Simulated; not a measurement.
# Simulated STM of Cr monolayer on Mg(0001), started ferromagnetic

What would an STM show on Cr monolayer on Mg(0001), started ferromagnetic at several biases?

Method: plane-wave DFT, PBE, built-in PAW, in the first sound run; inputs show where later runs differ.

In doubt: warnings of the run leave room for a lower electronic state, so energies may not be the lowest and differences between runs may mislead.

### Step 1. Starting point

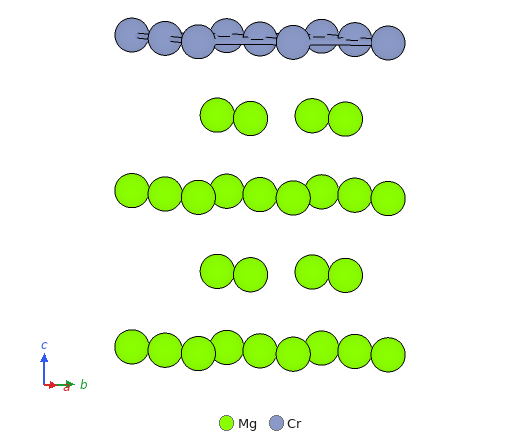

Start, viewed from the side, with the c axis up; magnesium green, chromium light blue. 1×2×1 cells are drawn. Some periodic images of atoms are drawn too.

The cell holds 10 atoms: 8 Mg and 2 Cr. Cell: a = 6.420 Å, b = 3.210 Å, c = 27.404 Å, α = 90.0°, β = 90.0°, γ = 60.0°. Vacuum lies along c.

### Step 2. Relaxation

The structure is relaxed first, because levels and dipoles at a surface follow the positions of the outer atoms.

Input file input.yaml:

```yaml
crystal:
  lattice:
    - [6.42, 0.0, 0.0]
    - [1.605, 2.7799415461, 0.0]
    - [0.0, 0.0, 27.4038968511]
  atoms:
    - { symbol: Mg, position: [0.0, 0.0, 0.3101748648] }
    - { symbol: Mg, position: [0.5, 0.0, 0.3101748648] }
    - { symbol: Mg, position: [0.33333333, 0.66666667, 0.4052898046] }
    - { symbol: Mg, position: [0.83333333, 0.66666667, 0.4052898046] }
    - { symbol: Mg, position: [0.0, 0.0, 0.5004047444] }
    - { symbol: Mg, position: [0.5, 0.0, 0.5004047444] }
    - { symbol: Mg, position: [0.33333333, 0.66666667, 0.5955196843] }
    - { symbol: Mg, position: [0.83333333, 0.66666667, 0.5955196843] }
    - { symbol: Cr, position: [0.0, 0.0, 0.6898251352], spin: 3.0 }
    - { symbol: Cr, position: [0.5, 0.0, 0.6898251352], spin: 3.0 }
magnetization:
  spin_polarized: true
kpoints:
  mp_grid: { grid: [5, 10, 1] }
hamiltonian:
  xc: pbe
scf:
  occupations: { method: fermi_dirac, width: 0.1 }
  convergence: { dr2_threshold: 1.0e-08 }
efield:
  axis: 3
  dipole_correction: true
  ramp_position: 0.97
  ramp_width: 0.06
relax:
  f_tol: 0.015
  max_steps: 90
  constraints: [{ sites: [0, 1, 2, 3] }]
output:
  write_potential: true
  write_density: true
  volumetric_format: npy
```

Run with:

```
dft run input.yaml --threads 4 --pin off --max-ram 6144MiB --backend cpu --events-out ev --progress --plain --runs-dir out
```

Numbers of over 12 decimals in the logs are rounded to 6 here.

Log:

```text
Engine: dft, aarch64-unknown-linux-gnu
Pseudopotentials: kind: paw
Pseudopotential: Mg, paw, valence charge 10, recommended cutoff 420 eV (normal), Mg.paw
Pseudopotential: Cr, paw, valence charge 14, recommended cutoff 420 eV (normal), Cr.paw
Functional definition: PBE
  parameter kappa = 0.804
  parameter beta = 0.066725
  exchange = pbe_x(kappa = kappa, mu = beta*pi^2/3)
  correlation = pbe_c(beta = beta)
Crystal: 10 atoms, lattice volume = 489.084 Å³
Basis set: ecut = 420 eV, 9587 PW (Γ), exchange–correlation on 90×48×384 points (8 copies of the dense FFT grid, shifted against one another)
Bands: 69, of which v1, the nominal top of the filled ones, is band 54 counted from 1 (53 counted from 0)
Symmetry: 4 space group operations
k-points: 18 of 50 (time reversal used)
Non-local potential: Mg, projectors of the file, l = 0: 3, l = 1: 2, l = 2: 1
Non-local potential: Cr, projectors of the file, l = 0: 3, l = 1: 2, l = 2: 3, l = 3: 1
PAW form: soft (Blöchl's): semilocal exchange-correlation on the pseudo side does not see the compensation charge
PAW one-centre angular grid: Mg, 110 points (default); XC on 64 Gauss nodes
PAW one-centre angular grid: Cr, 590 points (default); XC on 64 Gauss nodes
Initial density: superposition of atomic densities (neutral atoms: chi_scale 0, normalization atom)
Starting moments: Σ|m| = 6 μB on 2 of 10 sites
Initial wavefunctions: pseudopotential atomic-orbital guess
Functional: x = pbe(κ = 0.804, μ = 0.219515), c = pbe(β = 0.066725)
SCF iter   1: F=—  HF=-22140.344962 eV  |F-HF|=—  |Δ(HF+E_count)|=         —  Δρ=2.12e-2 (↑1.04e-2 ↓2.12e-2)  dr2=1.03e1  dr2_m=2.84e-1  M=6.833 μB ∫|m|=7.078 μB  β_m=1.00  ethr=3.10e-3  p=0.000 e·Å  D=1.52e-6 V/Å  ΔV_dip=-0.00 eV  dr2_dipole=1.93e0  V_vac-E_F(+/−)=4.86/4.86 eV  ⟨swp⟩=13.7  Hψ=13650  notcnv=0
Mixer restart at iter 1: flushing history
efield: sawtooth ramp at fractional position 0.9700 (set: `efield.ramp_position`, or a place that a band, a saddle search or an elastic batch's reference lends), width 0.0600; the density the first Hamiltonian is built on has a dipole p = 0.000 e·Å; the dipole correction subtracts the counter field D = 1.52e-6 V/Å, which shifts the + side's vacuum level by -0.00 eV against the − side's; the planar-averaged density in the ramp window peaks in size at 4.4e-6 e/Å³
preconditioner: auto → LDOS  [metal: Δε(μ)=0.055 eV  Ē_g=3.956 eV  σ=0.100 eV  W_gap=0.13  n_scr=62 (ndim 8)  ℏωp=8.9 eV  f_vac=0.472  D(μ)=7.78/eV (n_scr^D=36)]
spin=Collinear: LDOS preconditioning applied to the charge; magnetization (m = ρ↑ − ρ↓) channel mixes plain (no charge-response kernel on spin).
SCF iter   2: F=—  HF=-22140.009339 eV  |F-HF|=—  |Δ(HF+E_count)|=   3.36e-1  Δρ=1.20e-2 (↑5.29e-3 ↓1.20e-2)  dr2=3.17e0  dr2_m=1.64e-1  M=7.358 μB ∫|m|=7.682 μB  β_m=0.51  ethr=3.10e-3  p=-0.020 e·Å  D=-7.32e-3 V/Å  ΔV_dip=0.20 eV  dr2_dipole=5.63e-1  V_vac-E_F(+/−)=4.66/4.46 eV  ⟨swp⟩=2.1  Hψ=3627  notcnv=0  defer=13
density mixer auto → msr1: a metal under ldos (density of states about μ 1.70 of a free-electron gas's, 62 screened modes)
SCF iter   3: F=—  HF=-22140.443475 eV  |F-HF|=—  |Δ(HF+E_count)|=   4.34e-1  Δρ=5.37e-3 (↑5.37e-3 ↓5.24e-3)  dr2=7.89e-2  dr2_m=1.13e-1  M=8.226 μB ∫|m|=8.619 μB  β_m=0.76  ethr=2.93e-3  p=-0.028 e·Å  D=-1.03e-2 V/Å  ΔV_dip=0.28 eV  dr2_dipole=1.85e-3  V_vac-E_F(+/−)=4.12/3.84 eV  ⟨swp⟩=2.2  Hψ=3220  notcnv=0  defer=15
SCF iter   4: F=—  HF=-22141.070104 eV  |F-HF|=—  |Δ(HF+E_count)|=         —  Δρ=1.03e-2 (↑1.03e-2 ↓3.17e-3)  dr2=3.23e-1  dr2_m=1.88e-1  M=9.177 μB ∫|m|=9.526 μB  β_m=0.76  ethr=7.31e-5  p=-0.022 e·Å  D=-8.26e-3 V/Å  ΔV_dip=0.23 eV  dr2_dipole=2.04e-3  V_vac-E_F(+/−)=3.91/3.68 eV  ⟨swp⟩=2.3  Hψ=4905  notcnv=0  defer=15
SCF iter   5: F=—  HF=-22141.031467 eV  |F-HF|=—  |Δ(HF+E_count)|=   3.86e-2  Δρ=3.13e-3 (↑3.13e-3 ↓2.72e-3)  dr2=1.21e-2  dr2_m=3.61e-2  M=9.060 μB ∫|m|=9.398 μB  β_m=0.69  ethr=7.31e-5  p=-0.014 e·Å  D=-5.14e-3 V/Å  ΔV_dip=0.14 eV  dr2_dipole=2.13e-5  V_vac-E_F(+/−)=3.81/3.67 eV  ⟨swp⟩=2.5  Hψ=4974  notcnv=0  defer=18
SCF iter   6: F=—  HF=-22141.030855 eV  |F-HF|=—  |Δ(HF+E_count)|=   6.12e-4  Δρ=7.62e-4 (↑7.62e-4 ↓3.61e-4)  dr2=3.02e-3  dr2_m=8.55e-4  M=9.077 μB ∫|m|=9.412 μB  β_m=0.71  ethr=1.12e-5  p=-0.017 e·Å  D=-6.39e-3 V/Å  ΔV_dip=0.18 eV  dr2_dipole=3.17e-4  V_vac-E_F(+/−)=3.88/3.70 eV  ⟨swp⟩=2.0  Hψ=3646  notcnv=0  defer=23
SCF iter   7: F=—  HF=-22141.032113 eV  |F-HF|=—  |Δ(HF+E_count)|=   1.26e-3  Δρ=4.39e-4 (↑4.39e-4 ↓4.09e-4)  dr2=1.48e-3  dr2_m=7.59e-4  M=9.113 μB ∫|m|=9.449 μB  β_m=0.85  ethr=2.80e-6  p=-0.020 e·Å  D=-7.27e-3 V/Å  ΔV_dip=0.20 eV  dr2_dipole=6.27e-4  V_vac-E_F(+/−)=3.91/3.71 eV  ⟨swp⟩=2.0  Hψ=4228  notcnv=0  defer=28
SCF iter   8: F=—  HF=-22141.032762 eV  |F-HF|=—  |Δ(HF+E_count)|=   6.49e-4  Δρ=1.52e-4 (↑8.57e-5 ↓1.52e-4)  dr2=6.56e-4  dr2_m=4.67e-5  M=9.129 μB ∫|m|=9.465 μB  β_m=0.86  ethr=1.37e-6  p=-0.019 e·Å  D=-7.17e-3 V/Å  ΔV_dip=0.20 eV  dr2_dipole=2.28e-4  V_vac-E_F(+/−)=3.90/3.71 eV  ⟨swp⟩=2.0  Hψ=2930  notcnv=0  defer=28
SCF iter   9: F=—  HF=-22141.032879 eV  |F-HF|=—  |Δ(HF+E_count)|=   1.17e-4  Δρ=8.02e-5 (↑8.02e-5 ↓2.36e-5)  dr2=1.21e-4  dr2_m=7.84e-6  M=9.140 μB ∫|m|=9.478 μB  β_m=0.83  ethr=6.07e-7  p=-0.020 e·Å  D=-7.29e-3 V/Å  ΔV_dip=0.20 eV  dr2_dipole=4.85e-5  V_vac-E_F(+/−)=3.91/3.71 eV  ⟨swp⟩=2.0  Hψ=2961  notcnv=0  defer=28
SCF iter  10: F=—  HF=-22141.032881 eV  |F-HF|=—  |Δ(HF+E_count)|=   1.91e-6  Δρ=3.35e-5 (↑3.35e-5 ↓7.84e-6)  dr2=1.62e-5  dr2_m=1.64e-6  M=9.144 μB ∫|m|=9.481 μB  β_m=0.85  ethr=1.12e-7  p=-0.020 e·Å  D=-7.28e-3 V/Å  ΔV_dip=0.20 eV  dr2_dipole=6.54e-6  V_vac-E_F(+/−)=3.91/3.71 eV  ⟨swp⟩=2.0  Hψ=2821  notcnv=0  defer=28
SCF iter  11: F=—  HF=-22141.032881 eV  |F-HF|=—  |Δ(HF+E_count)|=   2.13e-7  Δρ=8.56e-6 (↑8.56e-6 ↓4.79e-6)  dr2=2.67e-7  dr2_m=1.89e-7  M=9.143 μB ∫|m|=9.481 μB  β_m=0.89  ethr=1.50e-8  p=-0.020 e·Å  D=-7.29e-3 V/Å  ΔV_dip=0.20 eV  dr2_dipole=5.23e-8  V_vac-E_F(+/−)=3.91/3.71 eV  ⟨swp⟩=2.0  Hψ=2872  notcnv=0  defer=28
SCF iter  12: F=—  HF=-22141.032881 eV  |F-HF|=—  |Δ(HF+E_count)|=   1.14e-7  Δρ=2.07e-6 (↑2.07e-6 ↓1.78e-6)  dr2=3.39e-8  dr2_m=1.52e-8  M=9.143 μB ∫|m|=9.481 μB  β_m=0.92  ethr=2.47e-10  p=-0.020 e·Å  D=-7.29e-3 V/Å  ΔV_dip=0.20 eV  dr2_dipole=1.41e-8  V_vac-E_F(+/−)=3.91/3.71 eV  ⟨swp⟩=2.7  Hψ=3345  notcnv=0  defer=28
[...]
SCF iter   3: F=—  HF=-22141.185245 eV  |F-HF|=—  |Δ(HF+E_count)|=   6.97e-5  Δρ=1.13e-4 (↑1.13e-4 ↓9.96e-5)  dr2=1.82e-4  dr2_m=3.93e-5  M=8.973 μB ∫|m|=9.253 μB  β_m=0.65  ethr=5.22e-7  p=-0.010 e·Å  D=-3.65e-3 V/Å  ΔV_dip=0.10 eV  dr2_dipole=6.80e-6  V_vac-E_F(+/−)=3.81/3.71 eV  ⟨swp⟩=1.4  Hψ=2534  notcnv=0  defer=39
SCF iter   4: F=—  HF=-22141.185254 eV  |F-HF|=—  |Δ(HF+E_count)|=   8.61e-6  Δρ=1.67e-5 (↑1.23e-5 ↓1.67e-5)  dr2=7.89e-6  dr2_m=2.53e-7  M=8.969 μB ∫|m|=9.249 μB  β_m=0.66  ethr=1.68e-7  p=-0.010 e·Å  D=-3.71e-3 V/Å  ΔV_dip=0.10 eV  dr2_dipole=3.85e-6  V_vac-E_F(+/−)=3.81/3.71 eV  ⟨swp⟩=2.0  Hψ=2871  notcnv=0  defer=39
SCF iter   5: F=—  HF=-22141.185255 eV  |F-HF|=—  |Δ(HF+E_count)|=   9.63e-7  Δρ=9.28e-6 (↑9.28e-6 ↓9.27e-6)  dr2=4.20e-6  dr2_m=2.93e-7  M=8.968 μB ∫|m|=9.248 μB  β_m=0.83  ethr=7.31e-9  p=-0.010 e·Å  D=-3.72e-3 V/Å  ΔV_dip=0.10 eV  dr2_dipole=2.72e-6  V_vac-E_F(+/−)=3.81/3.71 eV  ⟨swp⟩=2.0  Hψ=3005  notcnv=0  defer=39
SCF iter   6: F=—  HF=-22141.185255 eV  |F-HF|=—  |Δ(HF+E_count)|=   5.89e-7  Δρ=1.20e-5 (↑1.20e-5 ↓2.96e-6)  dr2=6.22e-7  dr2_m=1.52e-7  M=8.968 μB ∫|m|=9.248 μB  β_m=0.70  ethr=3.89e-9  p=-0.010 e·Å  D=-3.75e-3 V/Å  ΔV_dip=0.10 eV  dr2_dipole=1.05e-8  V_vac-E_F(+/−)=3.81/3.71 eV  ⟨swp⟩=2.0  Hψ=2807  notcnv=0  defer=39
SCF iter   7: F=—  HF=-22141.185255 eV  |F-HF|=—  |Δ(HF+E_count)|=   9.09e-8  Δρ=8.35e-7 (↑8.35e-7 ↓4.78e-7)  dr2=1.23e-8  dr2_m=8.54e-10  M=8.968 μB ∫|m|=9.248 μB  β_m=0.71  ethr=5.76e-10  p=-0.010 e·Å  D=-3.75e-3 V/Å  ΔV_dip=0.10 eV  dr2_dipole=1.02e-9  V_vac-E_F(+/−)=3.81/3.71 eV  ⟨swp⟩=2.0  Hψ=4203  notcnv=0  defer=39
SCF iter   8: F=—  HF=-22141.185255 eV  |F-HF|=—  |Δ(HF+E_count)|=   9.18e-9  Δρ=5.65e-7 (↑5.65e-7 ↓2.08e-7)  dr2=1.70e-8  dr2_m=3.37e-10  M=8.968 μB ∫|m|=9.248 μB  β_m=0.79  ethr=1.14e-11  p=-0.010 e·Å  D=-3.75e-3 V/Å  ΔV_dip=0.10 eV  dr2_dipole=7.93e-9  V_vac-E_F(+/−)=3.81/3.71 eV  ⟨swp⟩=2.1  Hψ=2991  notcnv=0  defer=39
SCF iter   9: F=-22141.185255 eV  HF=-22141.185255 eV  |F-HF|=1.20e-10  |Δ(HF+E_count)|=   2.67e-9  Δρ=8.10e-8 (↑8.10e-8 ↓6.77e-8)  dr2=2.47e-10  dr2_m=1.57e-11  M=8.968 μB ∫|m|=9.248 μB  ethr=9.26e-12  p=-0.010 e·Å  D=-3.75e-3 V/Å  ΔV_dip=0.10 eV  dr2_dipole=1.33e-10  V_vac-E_F(+/−)=3.81/3.71 eV  ⟨swp⟩=6.0  Hψ=11071  notcnv=0
SCF 4 converged in 9 iterations: F = -22141.185255 eV  dr2 = 2.47e-10
relax step   4: F+E_penalty+E_count = -22141.18525515 eV  Δ(F+E_penalty+E_count) = -7.581e-4 eV  max|allowed force component| = 8.947e-4 eV/Å  Δτ_max = 0.0111 Å  (9 SCF iters, accepted)
NSCF: frozen V_eff on 18 k-points
the band table was solved once a step of the walk had ended and its energy, with any forces and stress, was formed, with the checks that follow a solve (11140 applications of the Hamiltonian). They found nothing against the state; the energy, forces and stress were not computed again (output.eigenvalues in the input reference)
WARN: The output density's exchange-correlation potential varies sharply where the density is thin. Do not read a vacuum level from v_tot or v_xc, or from such a field of the output density. On a cell that repeats whose density bears no net charge and no dipole along the vacuum's axis use v_es (v_loc + v_h of the components); under efield.dipole_correction with no amplitude use v_es + v_field, which holds any externa [...]
WARN: an SCF from antiferromagnetic starting moments (0.00, 0.00, 0.00, 0.00, 0.00, 0.00, 0.00, 0.00, -3.91, 3.91 Bohr magnetons, atom by atom) was not made, by what the run has read of turns of its moments that order reads lower: the deck asks for what bars it, or types moments that do (magnetization.spin_polarized, in the input reference, names some of the keys), or the run goes by scf.lower_state_search: light, the default, which as a rule tries one only behind a close that has lost an order of both signs, or on which an open d or half-filled 4f shell of a PAW file has lost a moment that was set nearer to Hund's than to what is left; [rest of the remark cut]
SCF converged after 9 iterations
Magnetization: 8.9680 μB (58.4840 up, 49.5160 down)
Absolute magnetization: 9.2493 μB (∫|ρ↑−ρ↓|, with the PAW one-centre terms)
Spin contamination: 0.3736 ħ² per cell (⟨S²⟩ above its minimum at these occupations)
Per-site moments (μB) at R_I (Å): [(-0.00085252, 1.319268), (-0.00085252, 1.319268), (-0.00475962, 1.319268), (-0.00475962, 1.319268), (0.00207382, 1.324125), (0.00207382, 1.324125), (-0.017712, 1.214423), (-0.017712, 1.214423), (3.960242, 1.214423), (3.960242, 1.214423)]
Free energy (F): -22141.185255 eV
Harris-Foulkes:  -22141.185255 eV  (|F-HF|=1.20e-10)
Internal energy: -22141.003915 eV  (E = F + TS)
E sigma→0 (E₀):  -22141.094585 eV
Entropy (-TS):   -0.181340 eV (-18.134 meV/atom)
Fermi energy:    0.998864 eV
Dipole field:    D = -0.003757 V/Å  (p = -0.010155 e·Å, saw-weighted, corrected)
Work function:   Φ+ = 3.8140 eV   Φ− = 3.7110 eV
Levels:          The Fermi level and band energies are counted from a zero that moves with the ramp; work functions are not
--- Per-component energies (eV) ---
  E_band       = -4009.317084
  E_kinetic    = 1275.339463
  E_local      = -92615.548266  (includes V_loc(G=0)·N_el)
  E_nonlocal   = 939.372980
  E_hartree    = 43876.009985
  E_xc         = -497.028921
  E_vxc        = -636.433516  (∫ρ·V_xc dr)
  E_paw        = -4742.993584  (= ΣΔE_a)
  E_vpaw       = -724.206838  (= ΣTr[D̂ρ^β])
  E_aug_tail   = 0.000692  (compensation charges beyond the density's cutoff)
  E_efield     = 0.000019  (sawtooth field / dipole correction)
  E_vefield    = 0.138952  (∫n·V_field dr)
  E_ewald      = 29623.843715
  E_smearing   = -0.181340  (= −TS)
  E_closure    = -0.000000  (closes the sum)
  Σ components = -22141.185255   (vs F -22141.185255, Δ=0.00e0)
--- Forces (eV/Å), atoms counted from 1 ---
  atom   1  Mg    -0.00000002     0.00000001    -0.04527328
  atom   2  Mg    -0.00000002     0.00000001    -0.04527328
  atom   3  Mg    -0.00000011     0.00000006     0.04429042
  atom   4  Mg    -0.00000011     0.00000006     0.04429042
  atom   5  Mg    -0.00000001     0.00000001     0.00089469
  atom   6  Mg    -0.00000001     0.00000001     0.00089469
  atom   7  Mg     0.00000004    -0.00000002    -0.00002288
  atom   8  Mg     0.00000004    -0.00000002    -0.00002288
  atom   9  Cr     0.00000010    -0.00000006     0.00011162
  atom  10  Cr     0.00000010    -0.00000006     0.00011162
  max |Σ_I F_I| component: 1.14e-6 eV/Å
--- Band table (eV; the first three rows and the last of 36) ---
  k-point 0 ↑: bands = [... 50 lower, -0.3941, -0.2151, -0.2151, -0.0896, 0.1209, 0.2368, 0.3404, 0.3404, ... 11 higher]
  k-point 1 ↑: bands = [... 50 lower, -0.3053, -0.2860, -0.1262, -0.0266, 0.0170, 0.0549, 0.2745, 0.3193, ... 11 higher]
  k-point 2 ↑: bands = [... 50 lower, -0.4381, -0.3396, -0.3313, -0.1327, 0.0909, 0.1165, 0.2656, 0.5399, ... 11 higher]
  k-point 17 ↓: bands = [... 50 lower, 1.5005, 1.5005, 2.3716, 2.3716, 2.5772, 2.5772, 3.3401, 3.3401, ... 11 higher]
--- Relaxed structure (4 steps of the walk, 4 accepted, 0 SCFs on fresh bases) ---
  F+E_penalty+E_count = -22141.18525515 eV   max|allowed force component| = 8.947e-4 eV/Å
  atoms:
    - { symbol: Mg, position: [0.0, 0.0, 0.3101748648] }
    - { symbol: Mg, position: [0.5, 0.0, 0.3101748648] }
    - { symbol: Mg, position: [0.33333333, 0.666667, 0.4052898046] }
    - { symbol: Mg, position: [0.83333333, 0.666667, 0.4052898046] }
    - { symbol: Mg, position: [-7.534802228020749e-8, 7.53480222796832e-8, 0.501511] }
    - { symbol: Mg, position: [0.500000, 7.534802227968319e-8, 0.501511] }
    - { symbol: Mg, position: [0.333333, 0.666667, 0.597341] }
    - { symbol: Mg, position: [0.833333, 0.666667, 0.597341] }
    - { symbol: Cr, position: [-1.8269465050142517e-7, 1.8269465050569485e-7, 0.680815] }
    - { symbol: Cr, position: [0.500000, 1.8269465050569488e-7, 0.680815] }
```

It took 3.9 min on 4 threads of Arm Neoverse N1, shared host; peak memory 1.6 GiB.

The steps of the relaxation:

| step | energy less that of the first step (eV) | largest force component (eV/Å) |
| --- | --- | --- |
| 1 | 0.0000 | 0.4483 |
| 2 | -0.1453 | 0.1217 |
| 3 | -0.1516 | 0.0439 |
| 4 | -0.1524 | 0.0009 |

The run keeps the 4 symmetry operations that it works with, so distortions that break them were not tested.

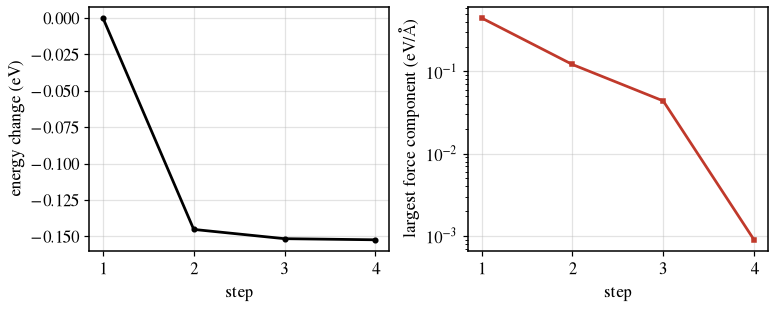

Energy and largest force along the relaxation.

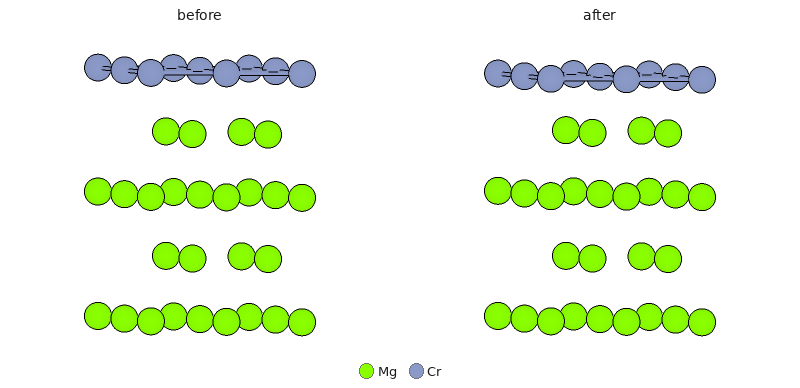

Before and after, at one scale.

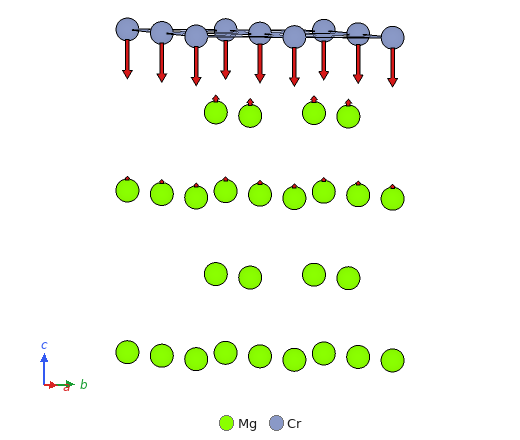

Displacements in the relaxation, exaggerated; the longest in the cell stands for 0.25 Å. 1×2×1 cells are drawn. Some periodic images of atoms are drawn too.

The atoms that moved most (Å):

| atom | dx | dy | dz | length |
| --- | --- | --- | --- | --- |
| Cr10 | 0.000 | 0.000 | -0.247 | 0.247 |
| Cr9 | 0.000 | 0.000 | -0.247 | 0.247 |
| Mg7 | 0.000 | 0.000 | 0.050 | 0.050 |
| Mg8 | 0.000 | 0.000 | 0.050 | 0.050 |
| Mg5 | 0.000 | 0.000 | 0.030 | 0.030 |
| Mg6 | 0.000 | 0.000 | 0.030 | 0.030 |

This step gave:

```
energy at zero smearing        : -22141.0946 eV
total moment                   : 8.968 μB
work function, upper face      : 3.814 eV
work function, lower face      : 3.711 eV
dipole along the normal        : -0.01016 e·Å
step between the vacuum levels : 0.1030 eV
```

Site moment by atom:

| atom | site moment (μB) |
| --- | --- |
| Mg1 | 0.00 |
| Mg2 | 0.00 |
| Mg3 | 0.00 |
| Mg4 | 0.00 |
| Mg5 | 0.00 |
| Mg6 | 0.00 |
| Mg7 | -0.02 |
| Mg8 | -0.02 |
| Cr9 | 3.96 |
| Cr10 | 3.96 |

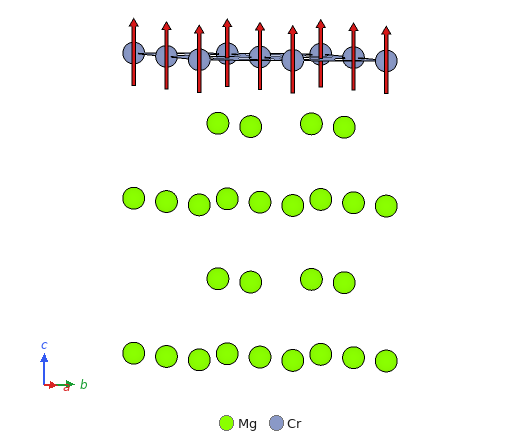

Site moment as arrows, the longest 3.96 μB. Up and down stand for the sign. Arrows give size and sign along the axis of quantisation, drawn up and down the page. 1×2×1 cells are drawn. Some periodic images of atoms are drawn too.

The relaxation took 4 steps and lowered the energy by 0.15 eV; the largest force on the free atoms ends at 8.9e-4 eV/Å.

The work function of the upper face is 3.81 eV.

(Part 1 of 3 ends here.)

[Logs are printed without paths, hosts, clocks, repeated set-up lines and the standing remarks that a program may print on its own settings, such as how far it seeks lower states.]

[Hosts, paths, dates, database ids (printed as entryN), source tags and the programs' standing remarks are cut or masked in the printed files.]
